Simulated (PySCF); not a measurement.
# Run report: Sb⁺, atomic calculation

System: Sb⁺, configuration 1s2 2s2 2p6 3s2 3p6 3d10 4s2 4p6 4d10 5s2 5p2, multiplicity 3.
Method: unrestricted PBE, x2c-QZVPPall plus 1 even-tempered diffuse shell per l, spin-free X2C-1e, Gaussian nucleus (PySCF).

## Input file
```python
from pyscf import gto, scf, dft, mp, cc
import basis_set_exchange as bse
mol = gto.M(atom="Sb 0 0 0", charge=1, spin=2, symmetry="D2h",
            basis=gto.basis.parse(bse.get_basis("x2c-QZVPPall", elements=["Sb"], fmt="nwchem", augment_diffuse=1)),
            nucmod="G")
mf = dft.UKS(mol, xc="PBE").sfx2c1e()
mf.irrep_nelec = {'Ag': (9, 9), 'B1g': (2, 2), 'B2g': (2, 2), 'B3g': (2, 2), 'B1u': (4, 3), 'B2u': (4, 3), 'B3u': (3, 3)}
mf.kernel()
```

The script is an equivalent of what the driver set up; the driver started from orbitals of its own, so the log can be shorter than this script's would be, and it computed the properties (radii, ⟨L²⟩, response) afterwards. It held the occupations shell by shell, which the script's counts by irreducible representation don't always enforce.

Hardware: 1 CPU thread, shared host.

## Log (extracts)
```
damping factor = 0
level_shift factor = 0
DIIS = <class 'pyscf.scf.diis.CDIIS'>
diis_start_cycle = 1
diis_space = 10
diis_damp = 0
SCF conv_tol = 1e-09
SCF conv_tol_grad = None
number electrons alpha = 26  beta = 24
XC functionals = PBE
    J. P. Perdew, K. Burke, and M. Ernzerhof.,  Phys. Rev. Lett. 77, 3865 (1996)
    J. P. Perdew, K. Burke, and M. Ernzerhof.,  Phys. Rev. Lett. 78, 1396 (1997)
    J. P. Perdew, K. Burke, and M. Ernzerhof.,  Phys. Rev. Lett. 77, 3865 (1996)
    J. P. Perdew, K. Burke, and M. Ernzerhof.,  Phys. Rev. Lett. 78, 1396 (1997)
cycle= 1 E= -6480.0547345255  delta_E= -0.0309  |g|= 0.0292  |ddm|= 0.452
cycle= 2 E= -6480.05478927845  delta_E= -5.48e-05  |g|= 0.00913  |ddm|= 0.032
cycle= 3 E= -6480.05479876039  delta_E= -9.48e-06  |g|= 0.007  |ddm|= 0.0151
cycle= 4 E= -6480.05480389778  delta_E= -5.14e-06  |g|= 0.000252  |ddm|= 0.00407
cycle= 5 E= -6480.05480390573  delta_E= -7.95e-09  |g|= 1.97e-05  |ddm|= 0.000227
cycle= 6 E= -6480.05480390594  delta_E= -2.13e-10  |g|= 2.77e-06  |ddm|= 3.05e-05
converged SCF energy = -6480.05480390594  <S^2> = 2.0016275  2S+1 = 3.0010848
```

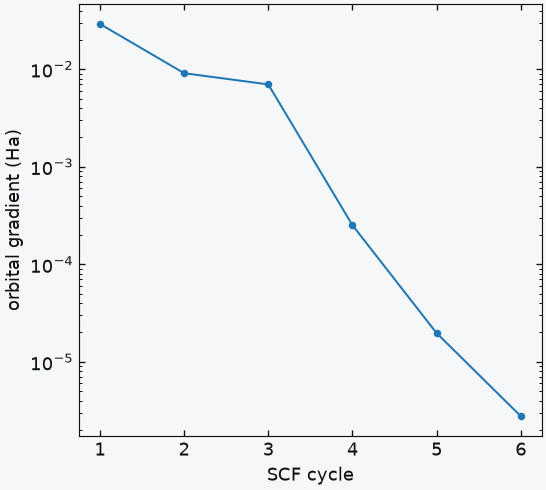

Convergence: orbital gradient against the SCF cycle. The residual falls at every step. It goes from 0.029 to 2.8×10⁻⁶ in 6 steps.

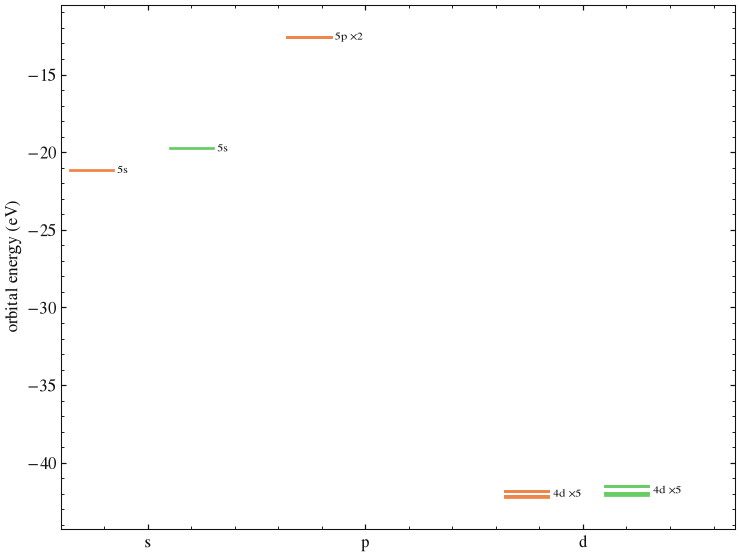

Orbital energies of the mean field, from the top down to −42.2 eV, by angular momentum, α spin at the left of each column and β at the right; ×n counts the orbitals under one label. The highest filled orbital is 5p α at −12.6 eV, the lowest empty one p α at −12.5 eV.

## Results in brief

- outcome: converged
- total energy: −6480.0548 hartree
- ⟨S²⟩: 2.002
- ⟨L²⟩: 2.01
- SCF iterations: 6
- CPU time: 2 s (integrals apart)
